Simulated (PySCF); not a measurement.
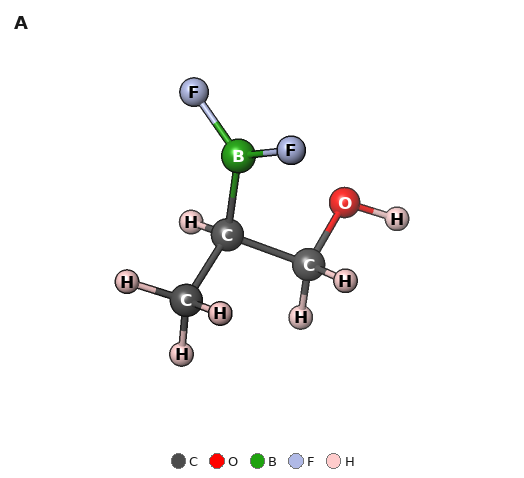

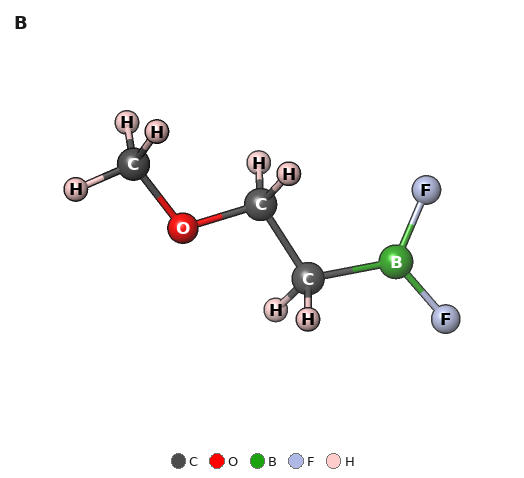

2 stationary structures of one formula. Geometries: GFN2-xTB. Electronic energies: PBE0/pcSseg-1 (PySCF 2.14.0), without zero-point energy. No frequency run is at hand to confirm each as a minimum. Each is one conformer, not always the lowest.

How are they related?

Answer. They are constitutional isomers of C3H7BF2O: A `C[C@H](CO)B(F)F`, B `COCCB(F)F`.

Which is lowest in energy, and by how much?

Answer. A is lowest; B lies 0.272 eV above it.

The geometry is semi-empirical. Around B such bond lengths and angles can be off by a tenth of an ångström or more and by several degrees, and values that hang on the shape move with them.

Run times: two timed runs behind this (PBE0/pcSseg-1 NMR shielding; inputs of 14 atoms) took 15 s of wall time each, on one thread of Arm Neoverse V1. The hosts were shared with other jobs.
